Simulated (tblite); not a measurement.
**C$_{2}$H$_{5}$AlCl: frequency calculation**

The run: frequency calculation of C$_{2}$H$_{5}$AlCl, multiplicity 2, SMILES [CH2][Al]([CH3])[Cl]. Method and program: GFN2-xTB harmonic vibrations, gas phase (tblite 0.8.0).

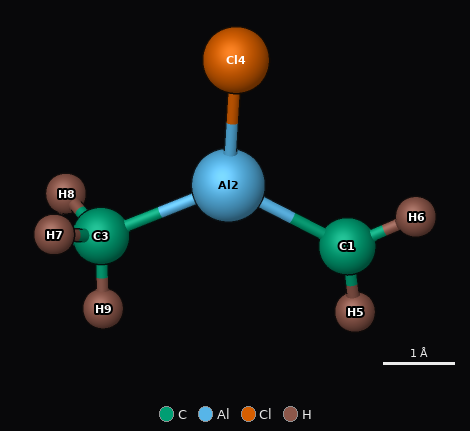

The input geometry (ball-and-stick view, seen at a tilt; atoms are numbered from 1 in the order of the input). Sticks mark near contacts. Bond lengths as drawn: Al–C 1.95 to 1.99 Å, Al–Cl 2.04 Å and C–H 1.08 to 1.10 Å.

Input file
```
{"job": {"kind": "ir", "xc": "GFN2-xTB", "basis": "xTB"}, "charge": 0, "multiplicity": 2}
C     -1.618654    -0.507044     0.269811
Al    -0.077531     0.601365    -0.160480
C      1.746849    -0.092249    -0.555810
Cl    -0.369407     2.615942    -0.200621
H     -1.619045    -1.588387     0.352697
H     -2.604856    -0.096131     0.474190
H      2.159440     0.363800    -1.462020
H      2.453347     0.144814     0.246221
H      1.771300    -1.174463    -0.693704
```

The first line tells a small driver script what to run in tblite; the rest is the geometry in Å.

Hardware: 1 CPU thread, shared host.

Launched with:
```bash
OMP_NUM_THREADS=1 python <driver script> task.json out
```

Log
```
mode    cm-1     km/mol
  1      17.8      0.15
  2     121.6      2.31
  3     133.2      5.56
  4     160.7      0.09
  5     196.1      0.58
  6     410.2     71.80
  7     468.8      3.59
  8     486.0     40.62
  9     569.0     54.69
 10     574.7     42.58
 11     664.7    297.06
 12     734.3    163.64
 13    1295.3      3.33
 14    1358.6      0.70
 15    1444.2      2.50
 16    1452.1      1.57
 17    2925.9     12.46
 18    2939.0     20.27
 19    2973.4     23.79
 20    2980.2     16.72
 21    3024.6     48.93
ZPE 149.116  H(298)-E 171.786  G(298)-E 63.758 kJ/mol  S 362.33 J/(mol K)
```

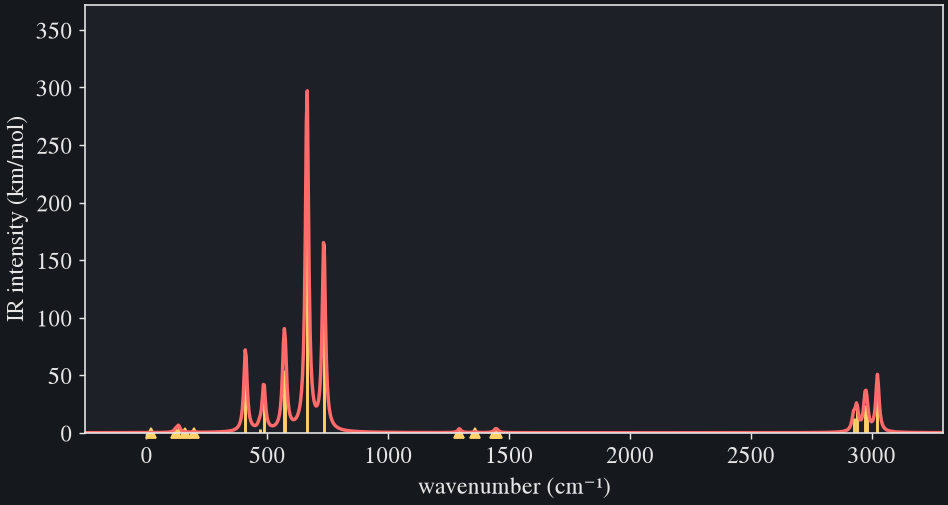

Harmonic infrared spectrum, unscaled: sticks (degenerate modes added up, dark ones marked on the axis) with a Lorentzian envelope of 16 cm⁻¹ full width, scaled to the tallest stick. 21 modes from 18 to 3025 cm⁻¹, none imaginary. The strongest line is at 665 cm⁻¹ (297 km/mol).

Summary

- outcome: converged
- total energy: −337.7604 eV
- zero-point energy: 35.6390 kcal/mol
- peak memory: 0.4 GiB

Run time: the GFN2-xTB harmonic vibrations run behind this (9 atoms in its input) took 0.24 s of wall time on one thread of Arm Neoverse V1. The machine was shared with other jobs.
